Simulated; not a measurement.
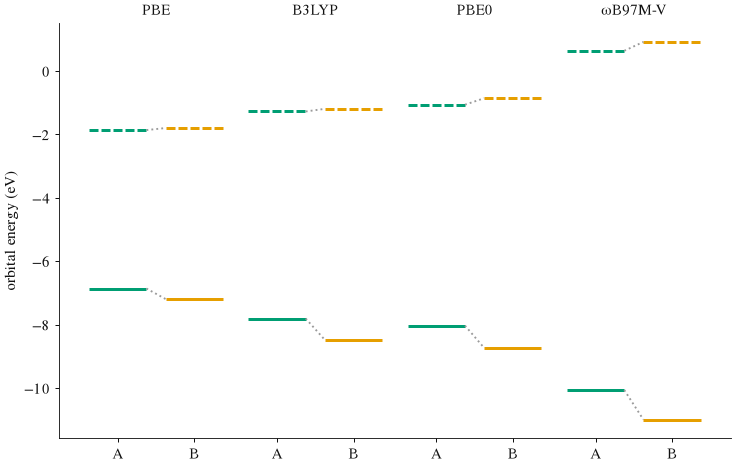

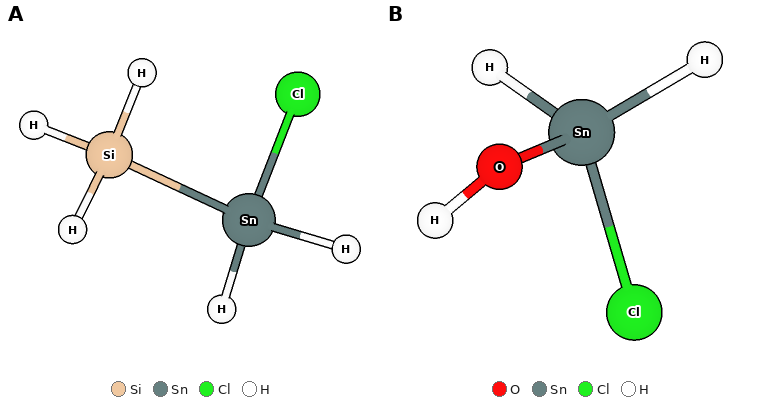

One change: A, SnSiH₅Cl (SMILES [SiH3][SnH2][Cl]), becomes B, SnH₃OCl (SMILES [OH][SnH2][Cl]). SiH₃ on Sn is replaced by OH. HOMO (solid) and LUMO (dashed) computed in def2-TZVPP at PBE0-D4/def2-TZVP geometries, both minima by their frequencies, gas phase. Empty levels above zero depend strongly on the basis.

What does the change do to HOMO and LUMO?

Answer. PBE: the HOMO falls by 0.33 eV, the LUMO rises by 0.06 eV, and the separation goes from 5.00 to 5.39 eV. B3LYP: the HOMO falls by 0.67 eV, the LUMO rises by 0.08 eV, and the separation goes from 6.53 to 7.29 eV. PBE0: the HOMO falls by 0.70 eV, the LUMO rises by 0.20 eV, and the separation goes from 6.97 to 7.87 eV. ωB97M-V: the HOMO falls by 0.93 eV, the LUMO rises by 0.28 eV, and the separation goes from 10.70 to 11.91 eV.

Do the functionals agree on the effect?

Answer. They agree on the direction for both levels; the HOMO shift lies between −0.93 and −0.33 eV and the LUMO shift between 0.06 and 0.28 eV, while the separations themselves differ by up to 6.5 eV between functionals.

Caveats: core potentials past krypton; spin-orbit coupling is left out, and with Sn it can shift these values.
